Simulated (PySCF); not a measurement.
# Run report: TiH4O4, geometry relaxation

The run: geometry relaxation of TiH4O4. Method and program: PBE0-D3(BJ)/def2-SVP geometry optimisation, gas phase (PySCF 2.14.0).

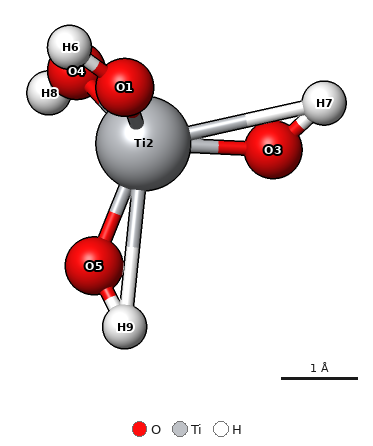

**Figure 1.** The input geometry (ball-and-stick view, seen at a tilt; atoms are numbered from 1 in the order of the input). Sticks mark near contacts.

Input:
```
{"job": {"xc": "PBE0", "basis": "def2-SVP", "d3": "d3bj", "grid": 2, "kind": "geom", "shake": 0.01}, "charge": 0, "multiplicity": 1}
O     -0.082006     1.644668    -0.444110
Ti    -0.011767    -0.006180    -0.002570
O     -1.587469    -0.504554     0.552962
O      1.242420    -0.154730     1.223797
O      0.446128    -1.018995    -1.342849
H      0.588662     2.339221    -0.443191
H     -2.229087     0.001679     1.027787
H      1.770240    -0.917936     1.419993
H     -0.092871    -1.406320    -2.000369
```

The first line tells a small driver script what to run in PySCF; the rest is the geometry in Å.

Hardware: 1 CPU thread, shared host.

Command:
```bash
OMP_NUM_THREADS=1 python <driver script> task.json out
```

Log:
```
step   0  E = -1152.11266348  max force = 0.054146
step   1  E = -1152.11639897  max force = 0.027946
step   2  E = -1152.12105709  max force = 0.003662
step   3  E = -1152.12110037  max force = 0.000637
step   4  E = -1152.12111841  max force = 0.000866
step   5  E = -1152.12115572  max force = 0.002676
step   6  E = -1152.12121825  max force = 0.003970
step   7  E = -1152.12130959  max force = 0.003718
step   8  E = -1152.12142114  max force = 0.001538
step   9  E = -1152.12156707  max force = 0.002273
step  10  E = -1152.12155236  max force = 0.008085
step  11  E = -1152.12178763  max force = 0.004602
step  12  E = -1152.12189013  max force = 0.003738
step  13  E = -1152.12204813  max force = 0.000945
step  14  E = -1152.12208770  max force = 0.000363
step  15  E = -1152.12209850  max force = 0.000316
optimisation converged
```

Trajectory as extended XYZ (Å, eV, eV/Å), 16 frames, from step=0 to step=15:
```
9
Properties=species:S:1:pos:R:3:forces:R:3 step=0 energy=-31350.58243
O    -0.0820    1.6447   -0.4441    0.1492   2.7843  -0.6766
Ti   -0.0118   -0.0062   -0.0026    0.5289  -1.0055   0.6179
O    -1.5875   -0.5046    0.5530   -0.8903  -0.8536   0.1855
O     1.2424   -0.1547    1.2238    0.3550   0.3512   0.6845
O     0.4461   -1.0190   -1.3429    1.1800  -0.3048  -0.2532
H     0.5887    2.3392   -0.4432   -0.2397  -0.1154  -0.0315
H    -2.2291    0.0017    1.0278   -0.7086   0.4015   0.4397
H     1.7702   -0.9179    1.4200    0.4510  -0.5322   0.2026
H    -0.0929   -1.4063   -2.0004   -0.8255  -0.7256  -1.1688
9
Properties=species:S:1:pos:R:3:forces:R:3 step=1 energy=-31350.68407
O    -0.0722    1.7585   -0.4718   -0.1376  -1.4371   0.3429
Ti    0.0019   -0.0115    0.0020   -0.0910   0.2002  -0.2121
O    -1.6566   -0.5225    0.5938    1.2156   0.3077  -0.4163
O     1.2882   -0.1857    1.2823   -0.8504   0.1089  -0.7738
O     0.4570   -1.0675   -1.4213   -0.2499   0.7460   1.0554
H     0.5914    2.4508   -0.4741    0.1351   0.0177   0.0425
H    -2.3285   -0.0315    1.0763    0.0585   0.0401  -0.0294
H     1.8395   -0.9390    1.5138   -0.0211  -0.0082  -0.0528
H    -0.0766   -1.4747   -2.1095   -0.0592   0.0247   0.0436
9
Properties=species:S:1:pos:R:3:forces:R:3 step=2 energy=-31350.81083
O    -0.0839    1.7200   -0.4618   -0.0074  -0.1045   0.0208
Ti    0.0023   -0.0080   -0.0021   -0.0762   0.1883  -0.1394
O    -1.6110   -0.5196    0.5733    0.0135   0.0099   0.0319
O     1.2536   -0.1759    1.2544    0.0699  -0.0771   0.1018
O     0.4562   -1.0418   -1.3841   -0.0106  -0.0117  -0.0252
H     0.5880    2.4070   -0.4522    0.0005  -0.0115   0.0156
H    -2.2801   -0.0218    1.0514   -0.0077  -0.0091  -0.0160
H     1.8056   -0.9313    1.4759    0.0127   0.0244   0.0006
H    -0.0865   -1.4515   -2.0634    0.0052  -0.0088   0.0099
9
Properties=species:S:1:pos:R:3:forces:R:3 step=3 energy=-31350.81200
O    -0.0845    1.7206   -0.4590   -0.0023  -0.0167  -0.0064
Ti    0.0024   -0.0048   -0.0047    0.0056   0.0301  -0.0104
O    -1.6096   -0.5175    0.5721    0.0140   0.0084   0.0230
O     1.2551   -0.1804    1.2556   -0.0127  -0.0328   0.0137
O     0.4536   -1.0398   -1.3872   -0.0098   0.0089  -0.0209
H     0.5881    2.4066   -0.4450    0.0033   0.0043   0.0128
H    -2.2811   -0.0214    1.0484   -0.0102  -0.0041  -0.0136
H     1.8100   -0.9339    1.4753    0.0101   0.0134  -0.0050
H    -0.0899   -1.4524   -2.0639    0.0019  -0.0115   0.0066
9
Properties=species:S:1:pos:R:3:forces:R:3 step=4 energy=-31350.81249
O    -0.0835    1.7224   -0.4545    0.0085   0.0270  -0.0197
Ti    0.0031   -0.0029   -0.0061    0.0235  -0.0445   0.0314
O    -1.6081   -0.5160    0.5716    0.0123   0.0070   0.0188
O     1.2555   -0.1859    1.2552   -0.0378  -0.0090  -0.0164
O     0.4505   -1.0369   -1.3913   -0.0073   0.0239  -0.0138
H     0.5893    2.4082   -0.4342   -0.0020   0.0049   0.0119
H    -2.2832   -0.0213    1.0441   -0.0095  -0.0012  -0.0127
H     1.8149   -0.9370    1.4710    0.0121   0.0038  -0.0060
H    -0.0942   -1.4537   -2.0643    0.0001  -0.0119   0.0066
9
Properties=species:S:1:pos:R:3:forces:R:3 step=5 energy=-31350.81351
O    -0.0789    1.7278   -0.4412    0.0253   0.0754  -0.0373
Ti    0.0046    0.0000   -0.0083    0.0340  -0.1376   0.0804
O    -1.6053   -0.5127    0.5712    0.0065   0.0019   0.0120
O     1.2562   -0.2017    1.2523   -0.0606   0.0254  -0.0494
O     0.4418   -1.0275   -1.4022    0.0017   0.0467  -0.0031
H     0.5934    2.4135   -0.4022   -0.0096   0.0053   0.0111
H    -2.2909   -0.0207    1.0310   -0.0068   0.0048  -0.0112
H     1.8294   -0.9453    1.4556    0.0135  -0.0093  -0.0093
H    -0.1061   -1.4566   -2.0647   -0.0041  -0.0125   0.0067
9
Properties=species:S:1:pos:R:3:forces:R:3 step=6 energy=-31350.81521
O    -0.0682    1.7376   -0.4151    0.0415   0.1038  -0.0517
Ti    0.0061    0.0032   -0.0104    0.0275  -0.2041   0.1119
O    -1.6021   -0.5072    0.5717   -0.0039  -0.0102   0.0065
O     1.2576   -0.2322    1.2444   -0.0682   0.0611  -0.0631
O     0.4250   -1.0068   -1.4229    0.0188   0.0656   0.0039
H     0.6017    2.4225   -0.3375   -0.0163   0.0048   0.0105
H    -2.3077   -0.0192    1.0042   -0.0026   0.0142  -0.0097
H     1.8590   -0.9596    1.4212    0.0134  -0.0220  -0.0164
H    -0.1273   -1.4613   -2.0642   -0.0101  -0.0131   0.0080
9
Properties=species:S:1:pos:R:3:forces:R:3 step=7 energy=-31350.81770
O    -0.0501    1.7498   -0.3772    0.0472   0.0897  -0.0559
Ti    0.0062    0.0051   -0.0110    0.0021  -0.1912   0.0975
O    -1.6008   -0.4999    0.5746   -0.0145  -0.0310   0.0085
O     1.2598   -0.2767    1.2297   -0.0500   0.0779  -0.0330
O     0.4007   -0.9729   -1.4523    0.0379   0.0644  -0.0024
H     0.6131    2.4317   -0.2387   -0.0187   0.0034   0.0106
H    -2.3346   -0.0166    0.9623    0.0020   0.0260  -0.0098
H     1.9035   -0.9758    1.3651    0.0103  -0.0270  -0.0273
H    -0.1536   -1.4678   -2.0610   -0.0161  -0.0121   0.0118
9
Properties=species:S:1:pos:R:3:forces:R:3 step=8 energy=-31350.82073
O    -0.0275    1.7598   -0.3378    0.0365   0.0299  -0.0469
Ti    0.0037    0.0043   -0.0091   -0.0258  -0.0791   0.0340
O    -1.6031   -0.4927    0.5809   -0.0178  -0.0558   0.0207
O     1.2619   -0.3242    1.2115   -0.0122   0.0577   0.0340
O     0.3746   -0.9319   -1.4831    0.0444   0.0407  -0.0218
H     0.6219    2.4360   -0.1262   -0.0152   0.0012   0.0127
H    -2.3662   -0.0130    0.9116    0.0063   0.0356  -0.0121
H     1.9527   -0.9852    1.2973    0.0032  -0.0210  -0.0374
H    -0.1739   -1.4761   -2.0535   -0.0195  -0.0092   0.0167
9
Properties=species:S:1:pos:R:3:forces:R:3 step=9 energy=-31350.82470
O     0.0079    1.7692   -0.2881    0.0119  -0.0609  -0.0315
Ti   -0.0016    0.0019   -0.0053   -0.0358   0.1033  -0.0585
O    -1.6079   -0.4824    0.5951   -0.0162  -0.0894   0.0427
O     1.2639   -0.3896    1.1847    0.0271   0.0078   0.1169
O     0.3366   -0.8719   -1.5242    0.0354   0.0147  -0.0455
H     0.6260    2.4332    0.0292   -0.0068  -0.0015   0.0180
H    -2.4061   -0.0081    0.8394    0.0131   0.0437  -0.0153
H     2.0151   -0.9872    1.2004   -0.0066  -0.0108  -0.0463
H    -0.1897   -1.4881   -2.0398   -0.0220  -0.0070   0.0195
9
Properties=species:S:1:pos:R:3:forces:R:3 step=10 energy=-31350.82430
O     0.1186    1.7826   -0.1704   -0.0482  -0.2112  -0.0201
Ti   -0.0156    0.0003   -0.0006    0.0141   0.4158  -0.1946
O    -1.6135   -0.4410    0.6518   -0.0248  -0.1630   0.0745
O     1.2617   -0.5680    1.0957    0.0493  -0.0795   0.2233
O     0.2113   -0.7107   -1.6212    0.0259  -0.0302  -0.0317
H     0.6212    2.3936    0.3749    0.0126   0.0070   0.0200
H    -2.4743   -0.0195    0.7040    0.0248   0.0619  -0.0160
H     2.1228   -0.9800    0.9923   -0.0211  -0.0032  -0.0590
H    -0.1880   -1.4803   -2.0351   -0.0326   0.0025   0.0036
9
Properties=species:S:1:pos:R:3:forces:R:3 step=11 energy=-31350.83071
O     0.0560    1.7750   -0.2374   -0.0154  -0.1095  -0.0083
Ti   -0.0079    0.0002   -0.0011   -0.0247   0.2366  -0.1148
O    -1.6102   -0.4736    0.6221   -0.0086  -0.0991   0.0448
O     1.2611   -0.4694    1.1548    0.0548  -0.0503   0.1544
O     0.2878   -0.7944   -1.5713    0.0085  -0.0202  -0.0508
H     0.6171    2.4199    0.2018   -0.0015  -0.0016   0.0189
H    -2.4372   -0.0057    0.7606    0.0175   0.0431  -0.0162
H     2.0701   -0.9823    1.0860   -0.0144   0.0009  -0.0444
H    -0.1925   -1.4928   -2.0240   -0.0163   0.0000   0.0162
9
Properties=species:S:1:pos:R:3:forces:R:3 step=12 energy=-31350.83349
O     0.0611    1.7748   -0.2339   -0.0164  -0.0795   0.0038
Ti   -0.0074    0.0010   -0.0003   -0.0165   0.1922  -0.0930
O    -1.6077   -0.4783    0.6272   -0.0053  -0.0735   0.0324
O     1.2588   -0.4797    1.1566    0.0481  -0.0486   0.1210
O     0.2843   -0.7832   -1.5770    0.0026  -0.0321  -0.0428
H     0.6086    2.4192    0.2231   -0.0039   0.0002   0.0157
H    -2.4330   -0.0021    0.7479    0.0131   0.0351  -0.0148
H     2.0719   -0.9829    1.0654   -0.0109   0.0037  -0.0363
H    -0.1925   -1.4920   -2.0175   -0.0109   0.0024   0.0140
9
Properties=species:S:1:pos:R:3:forces:R:3 step=13 energy=-31350.83779
O     0.0983    1.7787   -0.1919   -0.0184   0.0232   0.0391
Ti   -0.0038    0.0056    0.0021    0.0165  -0.0122  -0.0010
O    -1.5964   -0.4828    0.6532    0.0022   0.0190  -0.0199
O     1.2527   -0.5555    1.1436   -0.0055  -0.0043  -0.0248
O     0.2455   -0.7230   -1.6108    0.0096  -0.0486   0.0153
H     0.5681    2.4112    0.3594   -0.0047   0.0076  -0.0059
H    -2.4188    0.0147    0.6737   -0.0048   0.0051   0.0036
H     2.0927   -0.9824    0.9529    0.0087  -0.0019   0.0002
H    -0.1941   -1.4895   -1.9906   -0.0036   0.0122  -0.0066
9
Properties=species:S:1:pos:R:3:forces:R:3 step=14 energy=-31350.83887
O     0.0774    1.7785   -0.2057   -0.0041   0.0130   0.0187
Ti   -0.0014    0.0053    0.0002    0.0110  -0.0149  -0.0030
O    -1.5971   -0.4856    0.6393   -0.0026   0.0071  -0.0031
O     1.2559   -0.5270    1.1542   -0.0034  -0.0071  -0.0109
O     0.2675   -0.7518   -1.5964    0.0044  -0.0149   0.0076
H     0.5701    2.4200    0.3141   -0.0066   0.0044  -0.0007
H    -2.4125    0.0207    0.6947    0.0017   0.0046  -0.0025
H     2.0817   -0.9886    0.9838    0.0031   0.0020  -0.0051
H    -0.1973   -1.4944   -1.9927   -0.0034   0.0059  -0.0009
9
Properties=species:S:1:pos:R:3:forces:R:3 step=15 energy=-31350.83917
O     0.0783    1.7794   -0.1977    0.0011   0.0080   0.0102
Ti   -0.0001    0.0051    0.0000    0.0054  -0.0162   0.0023
O    -1.5967   -0.4830    0.6386   -0.0039   0.0017   0.0002
O     1.2573   -0.5354    1.1501   -0.0057  -0.0028  -0.0092
O     0.2654   -0.7499   -1.5983    0.0070  -0.0054   0.0062
H     0.5655    2.4203    0.3280   -0.0046   0.0042  -0.0012
H    -2.4108    0.0260    0.6894    0.0033   0.0037  -0.0014
H     2.0847   -0.9921    0.9740    0.0016   0.0011  -0.0042
H    -0.1993   -1.4936   -1.9926   -0.0044   0.0057  -0.0029
```

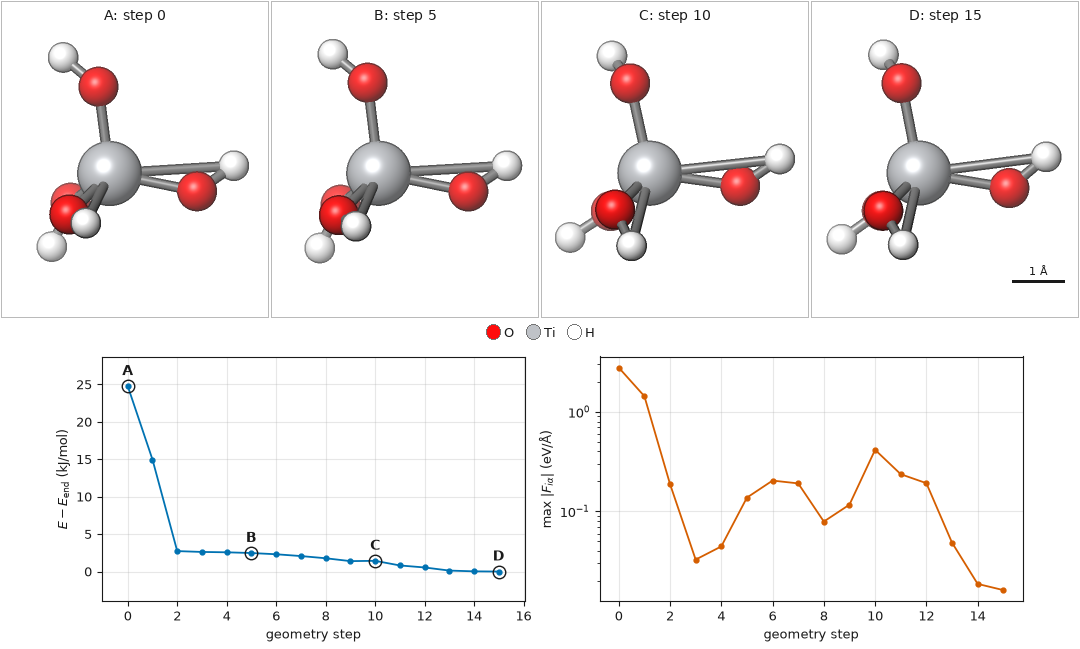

**Figure 2.** Frames of the relaxation (ball-and-stick view, seen at a tilt) above the curves, on which the letters mark them (steps are counted from 0).

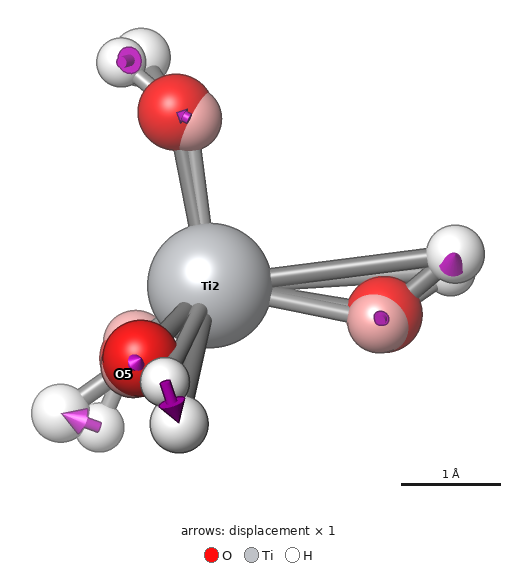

**Figure 3.** Start (faint) and end (solid) with the displacements as pink arrows, at true length (ball-and-stick view, seen at a tilt). The two geometries are laid on each other by the best rigid fit. The largest move after the best rigid fit is that of H9, 0.47 Å. By element the largest moves are H 0.47 Å, O 0.17 Å, Ti 0.02 Å. Among the contacts that change: O1–Ti2 1.710 → 1.787 Å, Ti2–H7 2.445 → 2.507 Å, Ti2–H9 2.441 → 2.501 Å, Ti2–O3 1.744 → 1.788 Å. Among the angles that change: O5–Ti2–H7 124.4° → 113.1°, O1–Ti2–H9 109.9° → 120.7°, O4–Ti2–H9 123.1° → 112.8°. Over 15 geometry steps the energy falls by 24.8 kJ/mol. Largest force component: 2.8 eV/Å at the start, 0.016 eV/Å at the end. (Atoms are counted from 1 in the order of the input.)

Summary:

| quantity | value |
| --- | --- |
| outcome | converged |
| total energy | −1152.122099 hartree |
| dipole moment | 0.09 D |
| point group | S4 |
| wall time | 96 s |
| peak memory | 0.54 GiB |

Hardware used: one thread of Arm Neoverse V1. The machine was shared with other jobs.
